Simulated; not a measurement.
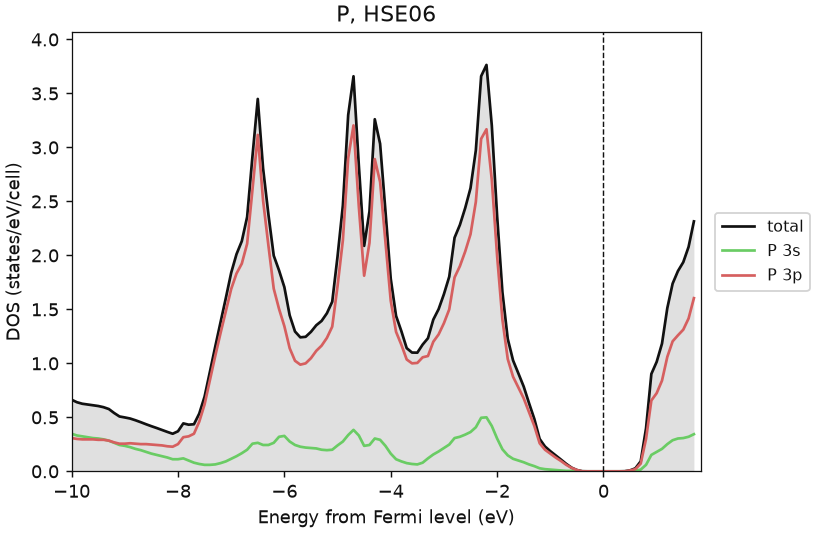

Write a caption that states what the plot shows.

Density of states of P, space group Cmce, 4 atoms in the cell, black type. Method: DFT HSE06, scalar-relativistic, plane waves, PAW, no spin polarisation, 6×6×6 k mesh, 600 eV cutoff, Gaussian smearing of 0.05 eV. Energies are counted from the Fermi level. The partial curves are projected on Löwdin-orthogonalised atomic shells.

There is a gap; over the k points computed it is 0.75 eV. By projected weight, the top eV of the valence band is P 3p almost alone; the bottom eV of the conduction band is P 3p (80 %) and P 3s (20 %).

The HSE06 single point behind this (4 atoms in its input) needed 12 min of wall time on 4 threads (processor not recorded). The program was a development build.
